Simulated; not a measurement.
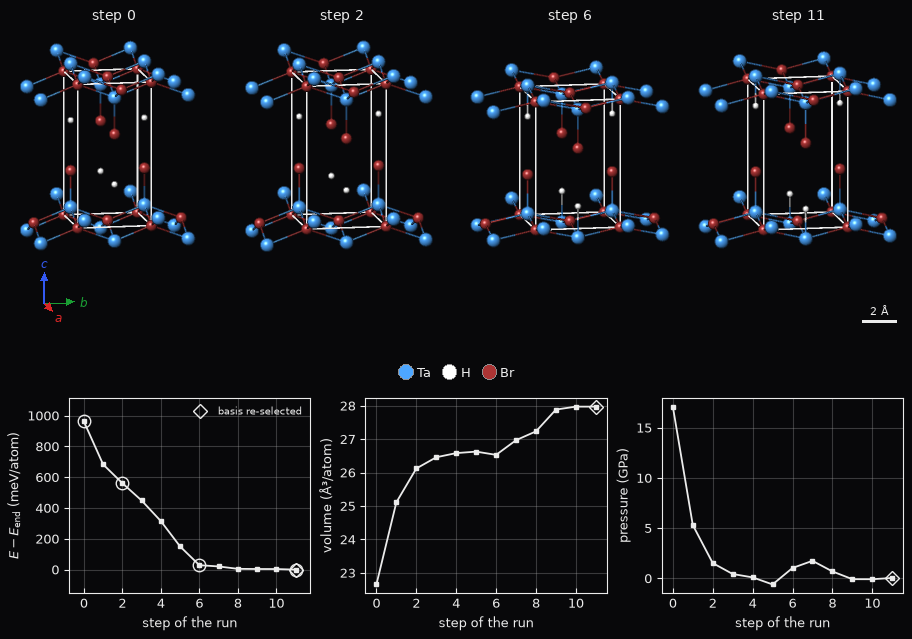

Frames of a relaxation of crystalline TaHBr₂ (a generated structure, set up in P4/nmm) (coarse preliminary run), marked on the history of the run. Style: ball-and-stick. Shown: the cell of the calculation, slightly off an axis.

Level of theory: DFT PBE, scalar-relativistic, plane waves, PAW. Set-up: plane-wave cutoff 420 eV; k-point mesh 4 × 4 × 2; occupations gaussian; smearing width 0.1 eV; collinear spin; cell and atoms relaxed; force threshold 0.04 eV/Å; at most 70 steps.

Describe the path.

Over 10 accepted moves (11 points after the start) the energy falls by 962 meV per atom. The largest force component goes from 3.1 to 0.036 eV/Å. The pressure goes from 17.11 to 0.05 GPa. At 1 point the geometry stayed and the basis and grid were re-selected for the new cell (energy shift of 3.7 meV per atom at most each time). The largest moves relative to the cell, 1.27 Å, are those of H atoms. Largest moves by element: H 1.27 Å, Ta 0.20 Å, Br 0.14 Å. The drawn cell changes as follows: a = b 4.533 → 5.179 Å (+14.2 %), c 8.818 → 8.345 Å (−5.4 %); the volume changes by +23.5 %. Among the contacts that change: H–Ta 3.476 → 1.821 Å, Br–Br 3.206 → 3.662 Å, Br–Ta 2.429 → 2.664 Å, Br–Ta 2.256 → 2.476 Å. New near contacts form, among them: H–Ta (3.48 → 1.82 Å). Among the angles between lasting bonds that change: Br–Ta–Br 137.9° → 152.8°, Ta–Br–Ta 137.9° → 152.8°, Br–Ta–Br 111.1° → 103.6°. The space group stays P4/nmm (No. 129). The program noted that the starting moments weren't kept. The run may lie on a higher electronic state than the lowest, so the end point isn't shown to be the ground-state structure. Cost: 7.5 min on 1 thread of Arm Neoverse V1 (shared host), peak memory 0.66 GiB. Energy changes below include the shifts from bases selected anew. From step 0 to 2: H atoms move most (0.29 Å), volume +15.3 %, energy −401 meV per atom. From step 2 to 6: H atoms move most (0.70 Å), volume +1.6 %, energy −533 meV per atom. From step 6 to 11: H atoms move most (0.26 Å), volume +5.4 %, energy −28.8 meV per atom.

| step | E − E(0), meV/atom | largest force component, eV/Å | pressure, GPa | volume, Å³/atom | note |
| --- | --- | --- | --- | --- | --- |
| 0 | 0.00 | 3.0562 | 17.11 | 22.654 |  |
| 1 | -278.78 | 1.0624 | 5.32 | 25.112 |  |
| 2 | -400.88 | 1.3030 | 1.53 | 26.123 |  |
| 3 | -513.18 | 1.5805 | 0.44 | 26.459 |  |
| 4 | -647.24 | 1.8695 | 0.10 | 26.584 |  |
| 5 | -811.76 | 2.5463 | -0.60 | 26.628 |  |
| 6 | -933.47 | 1.4850 | 1.04 | 26.531 |  |
| 7 | -941.66 | 0.9063 | 1.75 | 26.971 |  |
| 8 | -957.17 | 0.1652 | 0.69 | 27.235 |  |
| 9 | -958.30 | 0.0897 | -0.08 | 27.887 |  |
| 10 | -958.58 | 0.0340 | -0.08 | 27.974 |  |
| 11 | -962.30 | 0.0357 | 0.05 | 27.974 | same geometry, new basis |

Limits of the set-up: without a dispersion correction the spacing of layers or molecules that only dispersion holds together is unreliable.
